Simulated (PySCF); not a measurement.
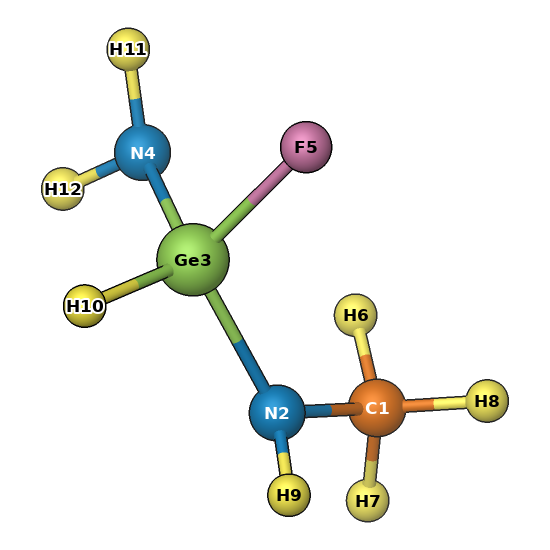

Computed geometry: PBE0-D3(BJ)/def2-SVP optimisation. No frequency run is at hand to confirm it as a minimum. Properties computed with delta-SCF UKS PBE, pcX-2 on the ionised atom, pcseg-1 elsewhere, spin-free X2C (PySCF 2.14.0).

Give the core-electron binding energies (to vacuum) of C1 1s, N2 1s, N4 1s, F5 1s.

```json
{"atom": "C1", "level": "1s", "binding energy (eV)": "290.6"}
{"atom": "N2", "level": "1s", "binding energy (eV)": "403.7"}
{"atom": "N4", "level": "1s", "binding energy (eV)": "403.9"}
{"atom": "F5", "level": "1s", "binding energy (eV)": "689.5"}
```

Run time: the PySCF run behind this (12 atoms in its input) took 17 s of wall time on one thread of Arm Neoverse V1, with a peak memory of 0.57 GiB. The host was shared with other jobs, which can slow a run.
